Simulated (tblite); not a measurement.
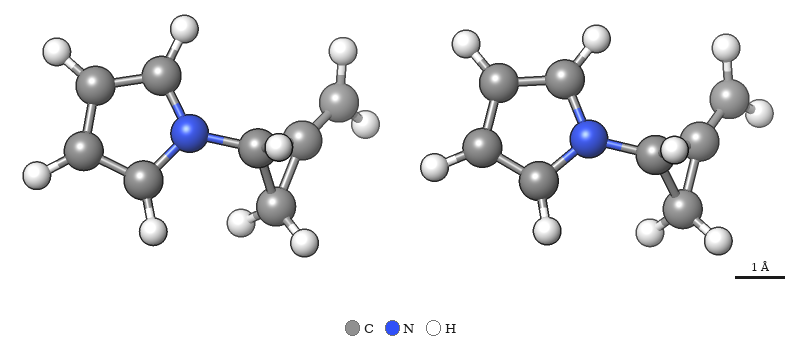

Two geometries of C$_{8}$H$_{9}$N, drawn at one scale. One is the start of a relaxation, the other its converged end. Style: ball-and-stick. Shown from a free direction.

These are results of GFN2-xTB geometry optimisation, gas phase (tblite), not measurements. 

> Which one is relaxed?

The right one is the relaxed one. After 64 geometry steps the energy has fallen by 35.4 kJ/mol. An H atom moves most after the best rigid fit: 0.36 Å. Largest moves by element: H 0.36 Å, C 0.21 Å, N 0.12 Å. Among the contacts that change: C–C 1.495 → 1.464 Å, C–H 1.112 → 1.081 Å, C–N 1.453 → 1.423 Å, C–C 1.336 → 1.307 Å. Bond angles that change, for instance: C–C–N 110.8° → 118.8°, N–C–H 128.5° → 120.8°, C–C–H 124.1° → 130.6°.
